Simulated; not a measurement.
```xyz
7
charge -1, multiplicity 1
F     1.7604    1.7560    0.1820
C    -0.5045    0.2461   -0.5543
Si   -1.4757    0.8761    0.6095
F    -0.6197   -2.3902    0.4396
H     0.0663   -0.1336   -1.3901
H    -0.6604   -1.4366    0.2399
H     0.9083    1.2958    0.0689
```

What structure does this define?

The species is CH3F2Si(-). Judged by distances it falls into 3 fragments: HF, CHSi, HF. The point group is Cs. Coordination: 1 C linear.

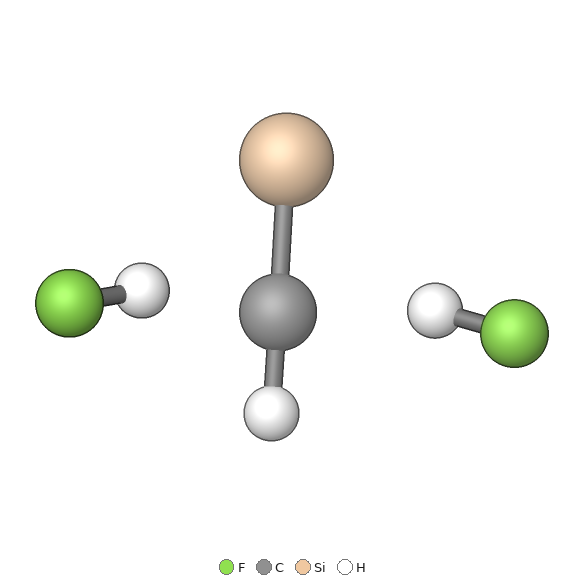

Figure made from data computed with an electronic-structure code.

The wB97M-V/def2-TZVPPD run behind this (7 atoms in its input) took 9 s of wall time on 2 threads of Arm Neoverse V2. The host was shared, and the program was a development build.
